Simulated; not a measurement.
**Geometry relaxation, with input and output: C$_{2}$H$_{9}$Sn (part 1 of 2)**

The run: geometry relaxation of C$_{2}$H$_{9}$Sn, multiplicity 2. Method and program: UKS B3LYP-D4/def2-SVP.

It belongs to a series of runs on one base structure; here: end point A relaxed.

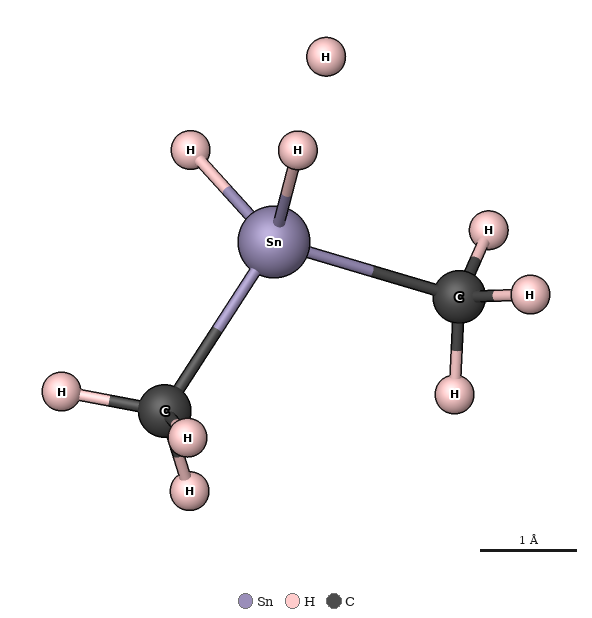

Figure 1. The structure as given in the input (ball-and-stick view, seen at a tilt). Sticks mark near contacts. Bond lengths as drawn: C–H 1.10 Å, C–Sn 2.17 Å and H–Sn 1.73 to 1.74 Å.

### Input file
```yaml
crystal:
  periodic: [false, false, false]
  atoms:
    - { symbol: Sn, position_ang: [-0.009061, -0.017098, -0.061715] }
    - { symbol: H, position_ang: [-0.01654, -0.031641, 1.678069] }
    - { symbol: C, position_ang: [2.048768, -0.009046, -0.744639] }
    - { symbol: H, position_ang: [2.416194, -1.038219, -0.860275] }
    - { symbol: H, position_ang: [2.125423, 0.512641, -1.71011] }
    - { symbol: H, position_ang: [2.670171, 0.514012, -0.002987] }
    - { symbol: C, position_ang: [-1.031171, 1.769748, -0.745109] }
    - { symbol: H, position_ang: [-2.081278, 1.543842, -0.976987] }
    - { symbol: H, position_ang: [-0.992934, 2.530488, 0.048137] }
    - { symbol: H, position_ang: [-0.539223, 2.164736, -1.646128] }
    - { symbol: H, position_ang: [-0.827446, -1.43613, -0.61727] }
    - { symbol: H, position_ang: [0.000996, 0.002168, 3.531513] }
magnetization:
  spin_polarized: true
  initial_magnetization: 1
basis:
  gaussian: { orbitals: def2-SVP }
hamiltonian:
  xc: b3lyp
  dispersion: d4
relax:
  f_tol: 0.03
  max_steps: 50
output:
  orbitals: {}
```

Launched with:
```bash
dft run input.yaml --threads 4 --pin off --max-ram 5120MiB --backend cpu --events-out ev --progress --plain --runs-dir out
```

### The program's output
```
The last accepted step is kept in [file] (removed where the run ends without a failure and the disk answers)
Engine: dft, aarch64-unknown-linux-gnu
Functional definition: B3LYP
  parameter a0 = 0.2
  parameter ax = 0.72
  parameter ac = 0.81
  exchange = (1 - a0 - ax)*slater_x + ax*b88_x + a0*exact_x
  correlation = (1 - ac)*vwn_rpa_c + ac*lyp_c
1184 factors; integrals over basis functions are off by at most 4.2e-4 eV
mean field evaluation 1: about -8039.3234 eV, gradient 4.5e1 eV
mean field evaluation 2: about -8030.6051 eV, gradient 5.6e1 eV
mean field evaluation 4: about -8049.5444 eV, gradient 1.1e0 eV
mean field evaluation 8: about -8049.5673 eV, gradient 2.5e-2 eV
mean field evaluation 16: about -8049.5673 eV, gradient 6.1e-5 eV
mean field -8049.56732234 eV, -295.8161429031 hartree, gradient 6.1e-5 eV, S^2 0.751737; 0 other end points of the search recorded, 0 dependent functions left out
the calculation of the forces begins
reference -8049.56762785 eV, -295.8161541307 hartree; 22, 21 occupied and 77, 78 virtual orbitals, 1184 factors
relax step   1: F+E_penalty+E_count = -8049.88317866 eV  Δ(F+E_penalty+E_count) = +0.000e0 eV  max|allowed force component| = 1.205e-1 eV/Å  Δτ_max = 0.0000 Å  (27 SCF iters, accepted)
these checks for a lower state are left out or cut short: starts, cluster_reference, orbital_swaps, neighbouring_geometries, increment
1184 factors; integrals over basis functions are off by at most 5.3e-4 eV
mean field -8049.57729791 eV, -295.8165094986 hartree, gradient 7.6e-5 eV, S^2 0.751931; 0 other end points of the search recorded, 0 dependent functions left out
[... from here on the field's lines of each further geometry are left out, up to the last ...]
relax step   2: F+E_penalty+E_count = -8049.89251040 eV  Δ(F+E_penalty+E_count) = -9.332e-3 eV  max|allowed force component| = 9.834e-2 eV/Å  Δτ_max = 0.0804 Å  (26 SCF iters, accepted)
relax step   3: F+E_penalty+E_count = -8049.91796295 eV  Δ(F+E_penalty+E_count) = -2.545e-2 eV  max|allowed force component| = 3.991e-1 eV/Å  Δτ_max = 0.1952 Å  (29 SCF iters, accepted)
relax step   4: F+E_penalty+E_count = -8050.01081671 eV  Δ(F+E_penalty+E_count) = -9.285e-2 eV  max|allowed force component| = 8.184e-1 eV/Å  Δτ_max = 0.1934 Å  (30 SCF iters, accepted)
relax step   5: F+E_penalty+E_count = -8050.28912935 eV  Δ(F+E_penalty+E_count) = -2.783e-1 eV  max|allowed force component| = 1.926e0 eV/Å  Δτ_max = 0.1952 Å  (31 SCF iters, accepted)
relax step   6: F+E_penalty+E_count = -8050.46784592 eV  Δ(F+E_penalty+E_count) = -1.787e-1 eV  max|allowed force component| = 4.334e0 eV/Å  Δτ_max = 0.1913 Å  (31 SCF iters, accepted)
relax step   7: F+E_penalty+E_count = -8050.85812674 eV  Δ(F+E_penalty+E_count) = -3.903e-1 eV  max|allowed force component| = 8.053e-1 eV/Å  Δτ_max = 0.1924 Å  (29 SCF iters, accepted)
relax step   8: F+E_penalty+E_count = -8050.98722358 eV  Δ(F+E_penalty+E_count) = -1.291e-1 eV  max|allowed force component| = 7.717e-1 eV/Å  Δτ_max = 0.1999 Å  (31 SCF iters, accepted)
relax step   9: F+E_penalty+E_count = -8051.02811618 eV  Δ(F+E_penalty+E_count) = -4.089e-2 eV  max|allowed force component| = 2.213e0 eV/Å  Δτ_max = 0.1948 Å  (30 SCF iters, accepted)
relax step  10: F+E_penalty+E_count = -8051.12729781 eV  Δ(F+E_penalty+E_count) = -9.918e-2 eV  max|allowed force component| = 2.231e-1 eV/Å  Δτ_max = 0.1948 Å  (31 SCF iters, accepted)
relax step  11: F+E_penalty+E_count = -8051.16042674 eV  Δ(F+E_penalty+E_count) = -3.313e-2 eV  max|allowed force component| = 7.634e-2 eV/Å  Δτ_max = 0.1999 Å  (28 SCF iters, accepted)
relax step  12: F+E_penalty+E_count = -8051.17348548 eV  Δ(F+E_penalty+E_count) = -1.306e-2 eV  max|allowed force component| = 8.081e-2 eV/Å  Δτ_max = 0.2000 Å  (30 SCF iters, accepted)
relax step  13: F+E_penalty+E_count = -8051.16016255 eV  Δ(F+E_penalty+E_count) = +1.332e-2 eV  max|allowed force component| = 3.798e-1 eV/Å  Δτ_max = 0.0525 Å  (29 SCF iters, rejected (line search))
relax step  14: F+E_penalty+E_count = -8051.17478618 eV  Δ(F+E_penalty+E_count) = -1.301e-3 eV  max|allowed force component| = 2.595e-2 eV/Å  Δτ_max = 0.0252 Å  (27 SCF iters, accepted)
relax step  15: F+E_penalty+E_count = -8051.17587215 eV  Δ(F+E_penalty+E_count) = -1.086e-3 eV  max|allowed force component| = 3.171e-2 eV/Å  Δτ_max = 0.0599 Å  (28 SCF iters, accepted)
the calculation of the forces begins
reference -8050.87793127 eV, -295.8643068931 hartree; 22, 21 occupied and 77, 78 virtual orbitals, 1186 factors
relax step  16: F+E_penalty+E_count = -8051.17620821 eV  Δ(F+E_penalty+E_count) = -3.361e-4 eV  max|allowed force component| = 2.854e-2 eV/Å  Δτ_max = 0.0364 Å  (26 SCF iters, accepted)
1186 factors; integrals over basis functions are off by at most 4.0e-4 eV
mean field evaluation 128: about -8050.8776 eV, gradient 2.9e-5 eV
```

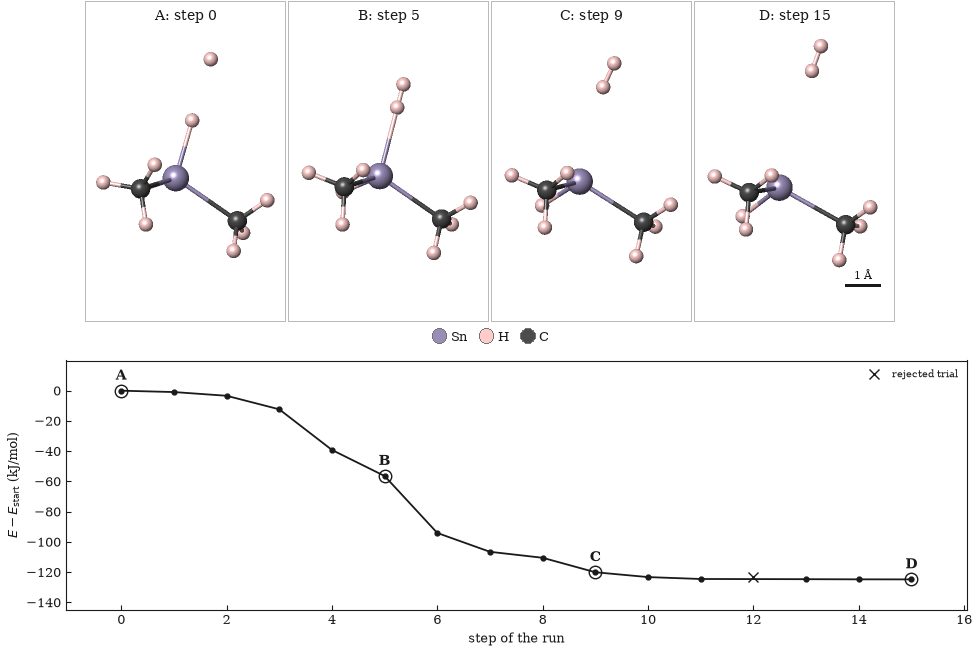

Figure 2. Frames of the relaxation (ball-and-stick view, seen at a tilt) above the curves, on which the letters mark them (the first geometry is step 0 here and step 1 in the log).

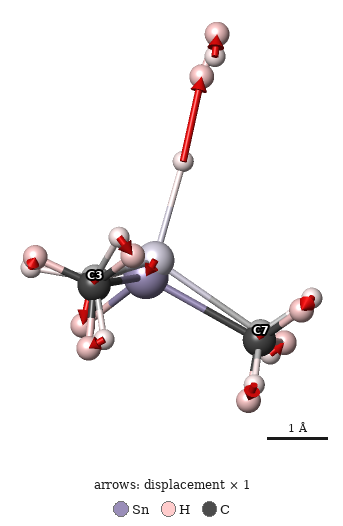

Figure 3. Start (faint) and end (solid) with the displacements as red arrows, at true length (ball-and-stick view, seen at a tilt). The two geometries are laid on each other by the best rigid fit. Over 15 geometry steps the energy falls by 124.8 kJ/mol. Largest force component: 0.12 eV/Å at the start, 0.029 eV/Å at the end. The line search rejected the trial step at point 12 (counted from 0) and went back. The atom that moves furthest after the best rigid fit is H2 (1.49 Å). Largest moves by element: H 1.49 Å, Sn 0.33 Å, C 0.12 Å. Among the contacts that change: Sn1–H2 1.740 → 3.516 Å, H2–H12 1.854 → 0.763 Å, Sn1–C3 2.168 → 2.196 Å, Sn1–H11 1.730 → 1.750 Å. New bonds form: H2–H12 (1.85 → 0.76 Å). Bonds break: Sn1–H2 (1.74 → 3.52 Å). Among the angles that change: C3–Sn1–H11 110.5° → 107.8°, C3–Sn1–C7 110.2° → 108.0°, Sn1–C3–H5 110.1° → 108.1°. (Atoms are counted from 1 in the order of the input.)

```
mean field -8050.87764385 eV, -295.8642963308 hartree, gradient 1.9e-5 eV, S^2 0.750959; 1 other end points of the search recorded, 0 dependent functions left out
the calculation of the forces begins
reference -8050.87793127 eV, -295.8643068931 hartree; 22, 21 occupied and 77, 78 virtual orbitals, 1186 factors
Total energy: -8051.17649563 eV, -295.8752789308 hartree
Atom 0 at    -0.069081    -0.126155    -0.366932 Å, force    -0.002251    -0.007727     0.007076 eV/Å
Atom 1 at    -0.129185    -0.207622     3.147486 Å, force     0.000691     0.001592     0.028535 eV/Å
Atom 2 at     2.067405     0.023662    -0.851048 Å, force     0.002682    -0.000480     0.002175 eV/Å
Atom 3 at     2.568061    -0.940577    -0.684336 Å, force    -0.004333     0.005122    -0.001931 eV/Å
Atom 4 at     2.158316     0.303044    -1.912883 Å, force     0.007386     0.000089    -0.000505 eV/Å
Atom 5 at     2.544175     0.795081    -0.229491 Å, force    -0.005999    -0.004619    -0.003873 eV/Å
Atom 6 at    -1.012964     1.794392    -0.858564 Å, force    -0.014093     0.006922     0.001377 eV/Å
Atom 7 at    -2.103534     1.727843    -0.733603 Å, force     0.023895     0.003419    -0.004271 eV/Å
Atom 8 at    -0.618506     2.589332    -0.209143 Å, force    -0.003933    -0.013496    -0.010432 eV/Å
Atom 9 at    -0.779253     2.032043    -1.908977 Å, force    -0.007470     0.003320     0.008578 eV/Å
Atom 10 at    -0.768151    -1.347627    -1.406502 Å, force     0.003858     0.006959     0.001184 eV/Å
Atom 11 at    -0.093385    -0.137917     3.906492 Å, force    -0.000432    -0.001101    -0.027915 eV/Å
Dipole moment:     0.075924     0.131937    -0.009339 e Å
```

### Trajectory as extended XYZ (Å, eV, eV/Å), 16 frames, from step=1 to step=16
```
12
Properties=species:S:1:pos:R:3:forces:R:3 step=1 energy=-8049.88318
Sn   -0.0091   -0.0171   -0.0617   -0.0403  -0.0703   0.0046
H    -0.0165   -0.0316    1.6781   -0.0148  -0.0281   0.1205
C     2.0488   -0.0090   -0.7446    0.0388   0.0103   0.0147
H     2.4162   -1.0382   -0.8603    0.0281  -0.0047   0.0035
H     2.1254    0.5126   -1.7101   -0.0042  -0.0146   0.0013
H     2.6702    0.5140   -0.0030    0.0299  -0.0041  -0.0360
C    -1.0312    1.7697   -0.7451   -0.0135   0.0365   0.0169
H    -2.0813    1.5438   -0.9770   -0.0181   0.0199   0.0034
H    -0.9929    2.5305    0.0481   -0.0177   0.0271  -0.0355
H    -0.5392    2.1647   -1.6461   -0.0094  -0.0083  -0.0025
H    -0.8274   -1.4361   -0.6173    0.0215   0.0368  -0.0056
H     0.0010    0.0022    3.5315   -0.0003  -0.0004  -0.0854
12
Properties=species:S:1:pos:R:3:forces:R:3 step=2 energy=-8049.89251
Sn   -0.0045   -0.0088   -0.0513    0.0105   0.0185   0.0490
H    -0.0368   -0.0692    1.6922    0.0014   0.0053   0.0943
C     2.0622   -0.0077   -0.7355    0.0381   0.0714  -0.0250
H     2.4523   -1.0357   -0.7916   -0.0338   0.0455   0.0130
H     2.1095    0.4498   -1.7378    0.0183  -0.0506   0.0698
H     2.6942    0.5771   -0.0466   -0.0740  -0.0431  -0.0629
C    -1.0369    1.7827   -0.7359    0.0426   0.0585  -0.0177
H    -2.1023    1.5704   -0.9132    0.0442  -0.0062   0.0175
H    -0.9531    2.5863    0.0139    0.0125  -0.0735  -0.0556
H    -0.5778    2.1251   -1.6778   -0.0527  -0.0124   0.0523
H    -0.8154   -1.4154   -0.6358   -0.0065  -0.0118  -0.0363
H    -0.0275   -0.0492    3.5119   -0.0007  -0.0014  -0.0983
12
Properties=species:S:1:pos:R:3:forces:R:3 step=3 energy=-8049.91796
Sn   -0.0028   -0.0059   -0.0198    0.0622   0.1137  -0.2673
H    -0.0565   -0.1018    1.7284   -0.0027  -0.0028   0.3327
C     2.0667    0.0007   -0.7124    0.2718   0.0897  -0.0839
H     2.4899   -1.0237   -0.6526   -0.1153   0.3216  -0.0185
H     2.0960    0.3442   -1.7711   -0.0054  -0.1454   0.3991
H     2.6893    0.6863   -0.0955   -0.2464  -0.2578  -0.2323
C    -1.0318    1.7911   -0.7121   -0.0530   0.2534  -0.0718
H    -2.1226    1.6008   -0.7760    0.3055   0.0674   0.0229
H    -0.8535    2.6425   -0.0203   -0.0504  -0.3026  -0.2360
H    -0.6524    2.0641   -1.7215   -0.1457  -0.1011   0.3487
H    -0.7984   -1.3877   -0.6823   -0.0196  -0.0341   0.0184
H    -0.0599   -0.1051    3.3277   -0.0009  -0.0020  -0.2120
12
Properties=species:S:1:pos:R:3:forces:R:3 step=4 energy=-8050.01082
Sn   -0.0012   -0.0029   -0.0042    0.0177   0.0327  -0.4076
H    -0.0572   -0.1017    1.7709   -0.0037  -0.0042   0.8184
C     2.0640    0.0035   -0.6966    0.2720   0.0563  -0.0942
H     2.4998   -1.0118   -0.6123   -0.1074   0.2594  -0.0110
H     2.0872    0.3173   -1.7618   -0.0034  -0.0991   0.3114
H     2.6785    0.7106   -0.1021   -0.1884  -0.2016  -0.1691
C    -1.0282    1.7899   -0.6968   -0.0837   0.2452  -0.0871
H    -2.1209    1.6133   -0.7334    0.2610   0.0459   0.0226
H    -0.8238    2.6477   -0.0247   -0.0445  -0.2377  -0.1790
H    -0.6706    2.0416   -1.7170   -0.1056  -0.0714   0.2803
H    -0.7989   -1.3886   -0.6642   -0.0135  -0.0239   0.0131
H    -0.0648   -0.1133    3.1345   -0.0004  -0.0015  -0.4978
12
Properties=species:S:1:pos:R:3:forces:R:3 step=5 energy=-8050.28913
Sn   -0.0007   -0.0020    0.0165    0.0118   0.0239  -0.8471
H    -0.0564   -0.0995    1.8683   -0.0241  -0.0402   1.9261
C     2.0623    0.0051   -0.6867    0.2924   0.0336  -0.1198
H     2.5035   -1.0049   -0.5903   -0.0925   0.2056  -0.0027
H     2.0801    0.3023   -1.7547   -0.0081  -0.0665   0.2392
H     2.6746    0.7226   -0.1070   -0.1465  -0.1551  -0.1230
C    -1.0259    1.7891   -0.6869   -0.1153   0.2567  -0.1171
H    -2.1186    1.6187   -0.7100    0.2140   0.0302   0.0251
H    -0.8100    2.6519   -0.0285   -0.0344  -0.1856  -0.1342
H    -0.6797    2.0274   -1.7124   -0.0706  -0.0546   0.2197
H    -0.7975   -1.3866   -0.6551   -0.0323  -0.0572  -0.0290
H    -0.0677   -0.1185    2.9394    0.0058   0.0091  -1.0372
```

Timing: the B3LYP-D4/def2-SVP relaxation behind this (12 atoms in its input) needed 28 s (wall time) on 4 threads of Arm Neoverse V2, with a peak memory of 0.29 GiB. The host was shared, and the program was a development build.
